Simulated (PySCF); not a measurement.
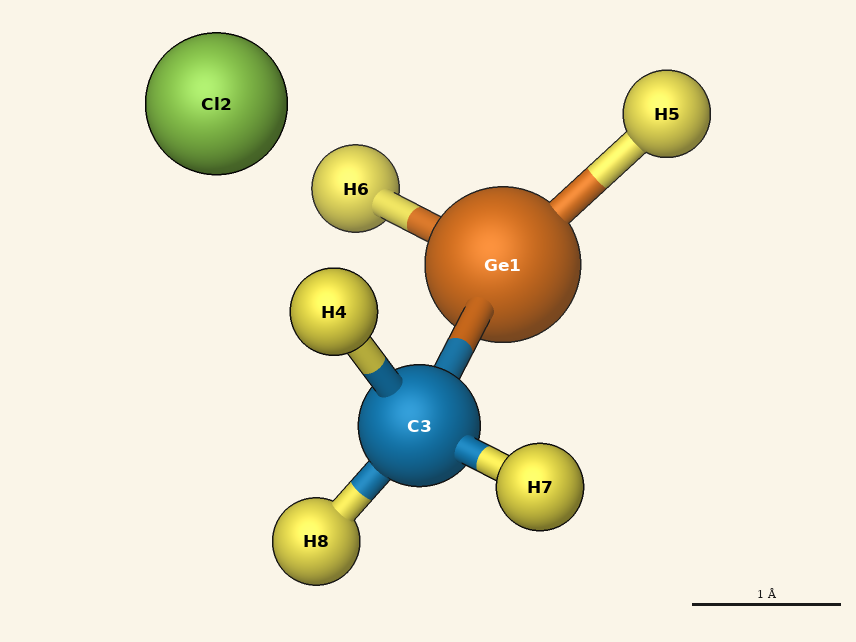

Figure made from data computed with PySCF.

The atoms are numbered. Geometry: start.

Question: What is the geometry at C3?

Answer: C3 has 4 neighbours (Ge1 at 1.89, H4 at 1.18, H7 at 1.09, H8 at 1.09 Å); the arrangement is tetrahedral.

The PBE0-D4/def2-SVP run behind this (8 atoms in its input) needed 66 s of wall time on 4 threads of Arm Neoverse V2. The host was shared with other jobs.
